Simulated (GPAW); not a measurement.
# Where the electrons go in Cu₃Pd

Cu₃Pd (space group Pm3̄m, No. 221), with a = 3.729 Å. Plotted is the PBE density from GPAW (a 450 eV cutoff and 6 × 6 × 6 k-points) minus the superposed densities of free spherical atoms, in a plane that holds the shortest Pd–Cu distance. The geometry is the one relaxed with PBE. Red marks more electrons than in the free atoms, blue fewer; grey discs hide the 0.65 Å about each nucleus in or near the plane. Values under −0.1 e/Å³, found near nuclei, share the last colour.

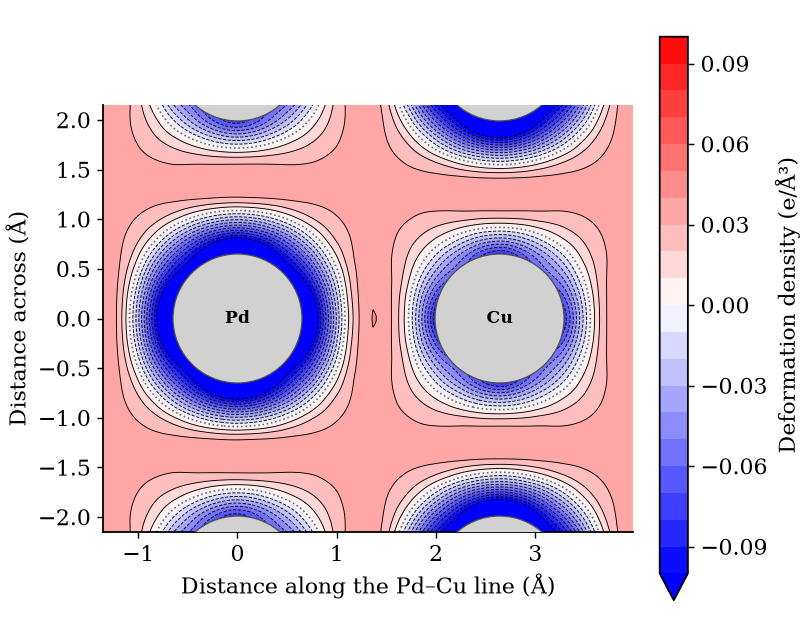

Pd and Cu are 2.64 Å apart, and the deformation density between them is highest about halfway, at 0.044 e/Å³. There is no strong ridge between the nuclei, as is usual for metals, whose bonding electrons are spread over the whole crystal. In the whole cell, more than half an ångström from the nuclei, the deformation density runs from −0.225 to 0.049 e/Å³. The run says nothing on whether this crystal structure is the stable one.

Unless a measurement is named, the values are calculated.

Cost of the run (GPAW, SCF and density, PBE, Cu3Pd, 4 atoms, k-mesh 6×6×6, cutoff 450 eV): 14 s of wall time on 4 MPI ranks of Arm Neoverse N1, shared host.
